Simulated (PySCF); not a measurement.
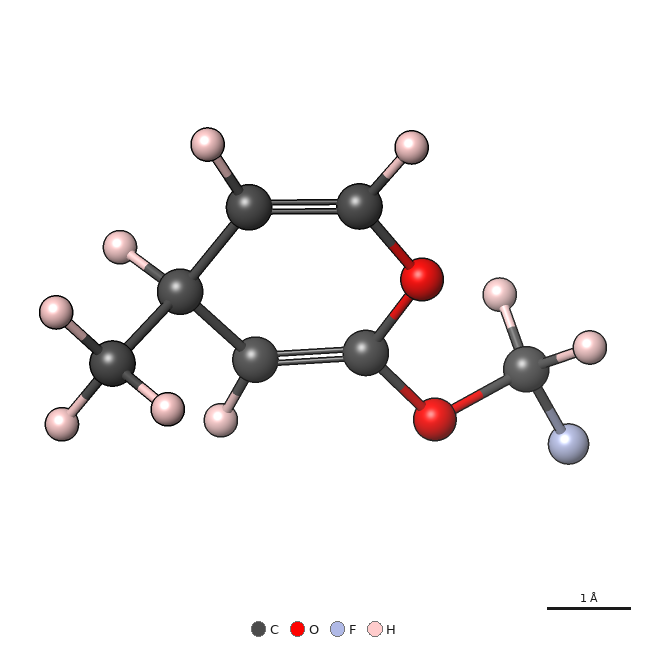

The picture shows a molecular structure as a ball-and-stick model. Double and triple bonds are drawn as two and three sticks.

The geometry was computed by an optimisation with PBE0-D3(BJ)/def2-SVP. No frequency run is at hand to confirm it as a minimum.

Description:

Formula C₇H₉FO₂. As SMILES it reads `C[C@H]1C=COC(OCF)=C1`. Independent rings (smallest set): 1 of 6 members. Among its groups: ether, alkene, C–F bond. This geometry has C1 symmetry. Coordination: 3 C tetrahedral; 4 C trigonal planar; 2 O bent.

The parts below concern this one geometry. Atoms keep their numbers from picture to picture.

### Geometry

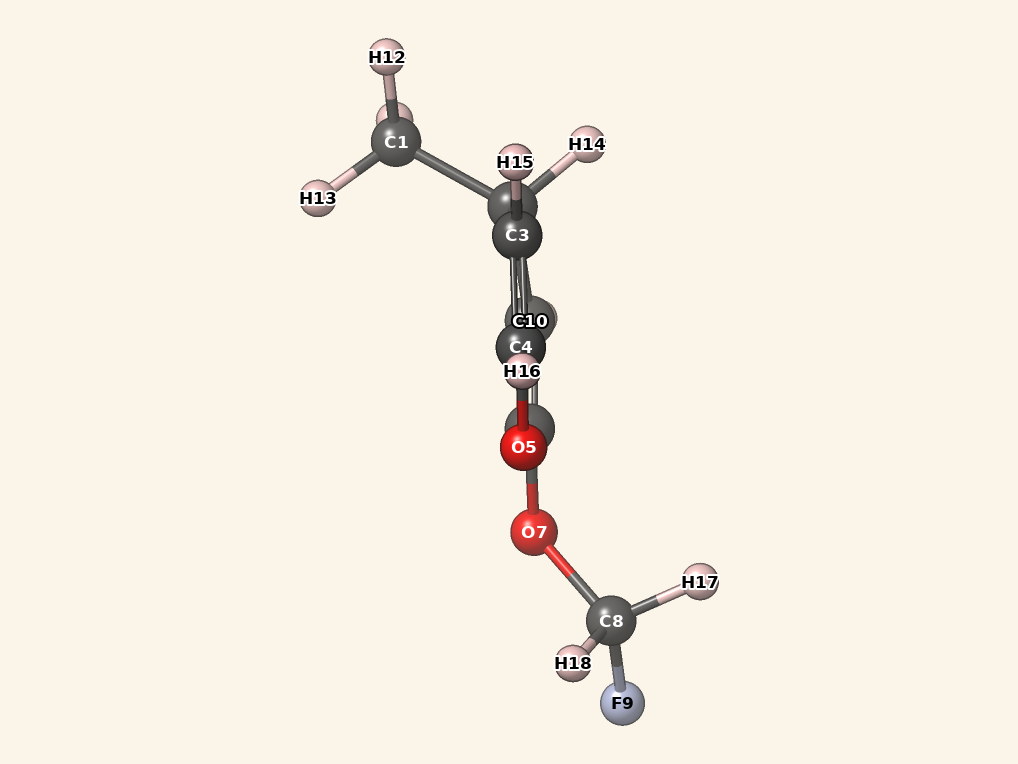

C6 lies behind O5. The molecule seen nearly along the O5–C6 bond, O5 in front. Depth is shown by fading: the farther an atom, the more it takes the colour of the background. No frequency run is at hand to confirm it as a minimum.

**What is the torsion angle C4–O5–C6–O7? The sign is positive where the front bond must turn clockwise to cover the back bond.**

179°, antiperiplanar (anti).

### Dipole moment

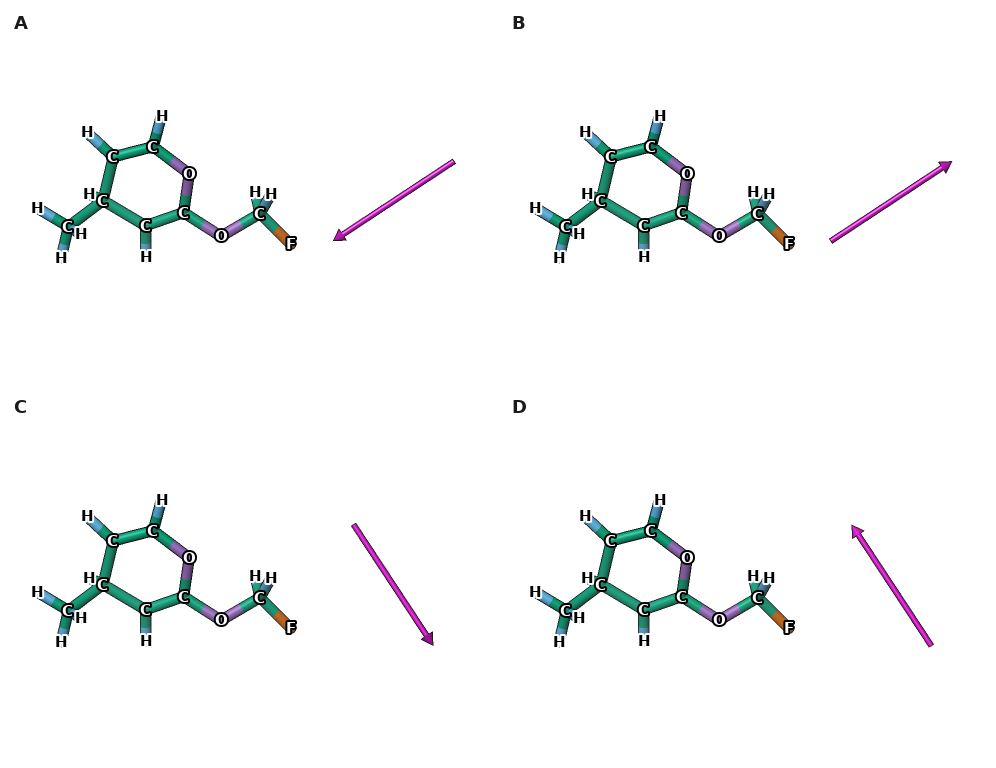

The same molecule four times, each with an arrow. No frequency run is at hand to confirm it as a minimum. Properties computed with PBE0/pcSseg-1 in acetonitrile (IEF-PCM) (PySCF 2.14.0).

**Which arrow points along the dipole moment, from the negative to the positive end?**

D. The dipole moment is 3.40 D.

### Bond orders

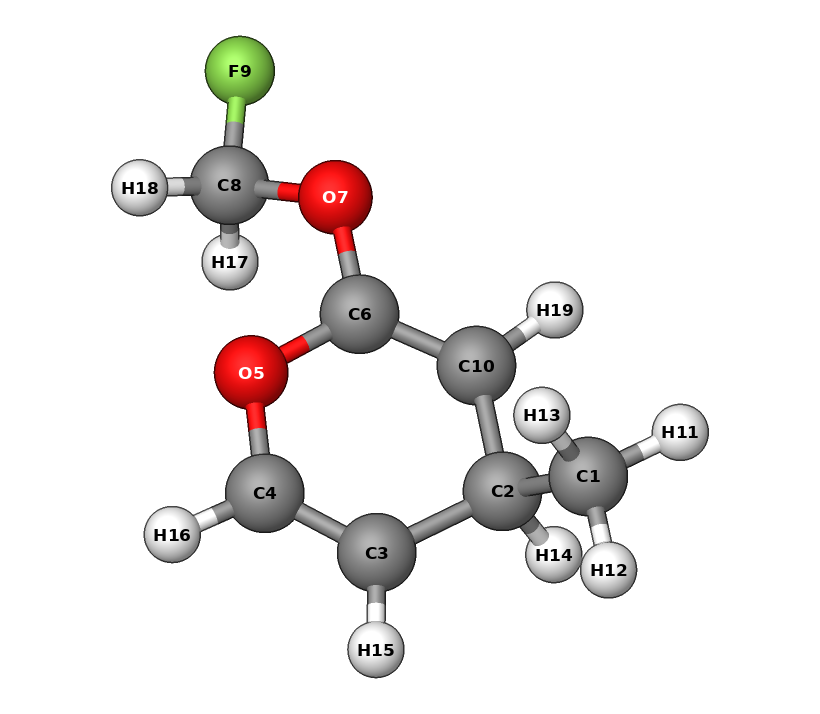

Every bond is drawn as one stick. No frequency run is at hand to confirm it as a minimum. Level of theory: PBE0/pcSseg-1 in acetonitrile (IEF-PCM) (PySCF 2.14.0).

List the Mayer bond orders of C1–C2, C2–C3, C2–C10, C3–C4, C4–O5, O5–C6, C6–O7, C6–C10, O7–C8, C8–F9 (bonds between heavy atoms, one of each equivalent set).

```csv
bond,Mayer order,length (Å)
C1–C2,1.01,1.533
C2–C3,1.00,1.504
C2–C10,1.00,1.505
C3–C4,1.87,1.333
C4–O5,0.97,1.365
O5–C6,0.97,1.361
C6–O7,1.00,1.340
C6–C10,1.78,1.337
O7–C8,0.90,1.399
C8–F9,0.96,1.344
```

### Ring current

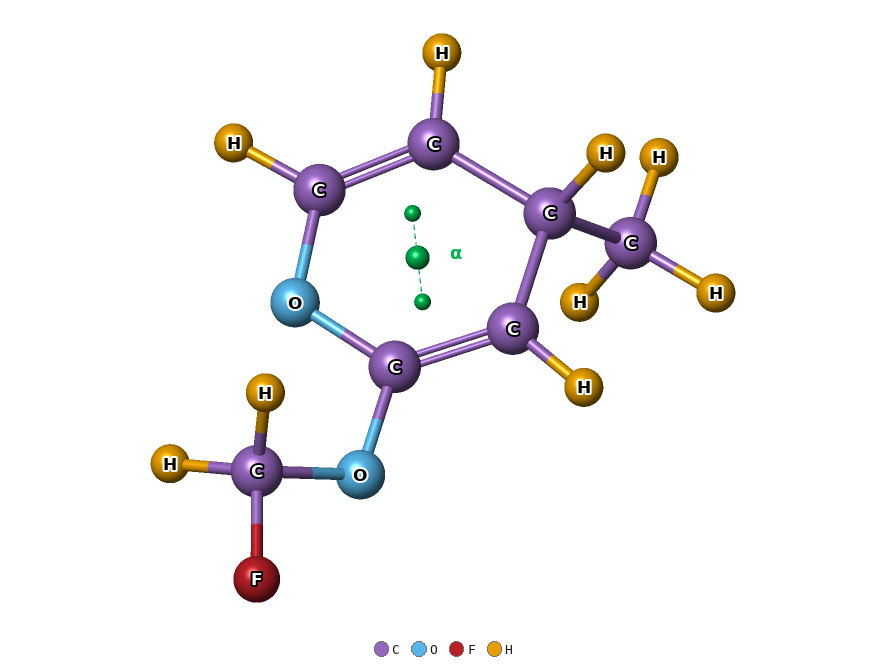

The small points mark where nucleus-independent chemical shifts (NICS) were computed: at the centre of each lettered ring and 1 Å above and below it. No frequency run is at hand to confirm it as a minimum. Method: GIAO PBE0/pcSseg-1 NMR shielding, non-relativistic, IEF-PCM acetonitrile (PySCF 2.14.0).

Give NICS(0), NICS(1) and the out-of-plane component NICS(1)zz for each ring (means of the two sides).

```
ring  members  NICS(0)  NICS(1)  NICS(1)zz
   α      C5O      1.0     −0.4        5.1
```

Values in ppm.

**What do the values say about the ring currents?**

Ring α: weak, as in a non-aromatic ring. NICS is one index among several.

Wall-clock times with 19 atoms in the input: PBE0/pcSseg-1 NMR shielding, 2.3 min; PBE0-D3(BJ)/def2-SVP geometry optimisation, 9.3 min. They ran on one thread (processor not recorded). Each time covers all that its run computed.
